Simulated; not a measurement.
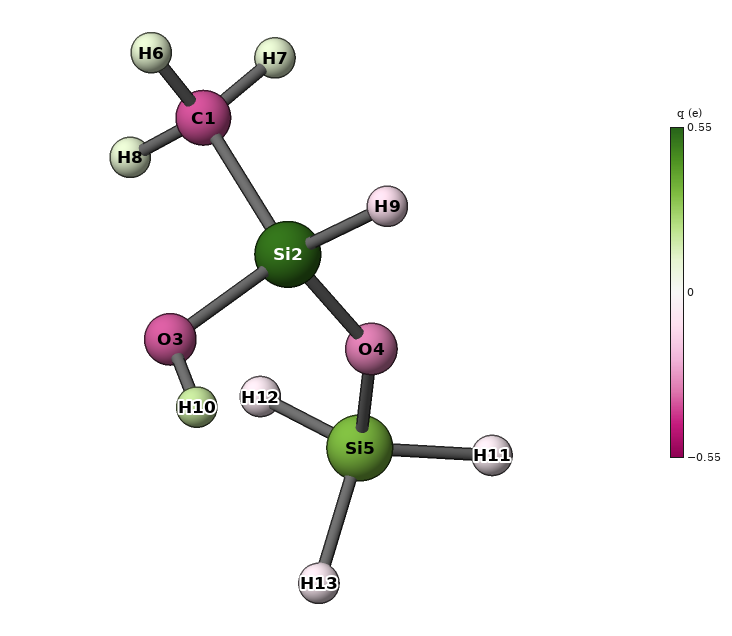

Atoms are coloured by their Mulliken charges. The computed structure is the end point of a PBE0-D4/def2-TZVP optimisation. No frequency run is at hand to confirm it as a minimum. Properties computed with RKS PBE-D4/def2-TZVPP.

Give the Mulliken charges atom by atom.

```csv
atom,value (e)
C1,−0.37
Si2,0.51
O3,−0.36
O4,−0.31
Si5,0.33
H6,0.11
H7,0.10
H8,0.11
H9,−0.11
H10,0.18
H11,−0.06
H12,−0.07
H13,−0.07
```

Mulliken values depend strongly on the basis set and can even reverse the polarity of a bond.

Timing: the PBE-D4/def2-TZVPP single point behind this (13 atoms in its input) needed 2.3 s (wall time) on one NVIDIA H100 GPU, with 2 threads of AMD EPYC 7R13. The host and GPU were shared, and the program was a development build.
